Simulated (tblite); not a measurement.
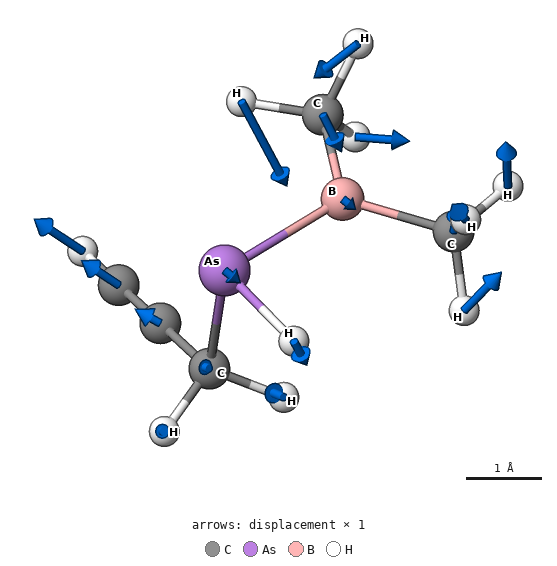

A relaxation of C5H10AsB. The starting structure is drawn; blue arrows show the displacements, at their true length. The two geometries are superimposed by the best rigid fit.

Style: ball-and-stick. Shown at a tilt.

Computed with GFN2-xTB geometry optimisation, gas phase in tblite. 

> Atoms of which element are displaced furthest, and by how much?

Hydrogen: up to 1.55 Å, against 0.70 Å for carbon.

> What happened in the run?

The largest move after the best rigid fit is that of an H atom, 1.55 Å. By element the largest moves are H 1.55 Å, C 0.70 Å, As 0.29 Å, B 0.24 Å. Some distances before and after: As–H 1.559 → 1.516 Å, As–C 1.983 → 2.023 Å, As–B 2.060 → 2.024 Å, C–C 1.223 → 1.199 Å. Among the angles between lasting bonds that change: B–C–H 109.8° → 114.3°, C–As–B 93.6° → 98.0°, H–C–H 109.6° → 105.9°. Among other motions, groups turn about As–B by about 35°, B–C by about 35°, B–C by about 25°. The energy falls by 4.59 kcal/mol in 141 geometry steps. The run took 1.6 s on 1 thread of Arm Neoverse N1, on a shared host.
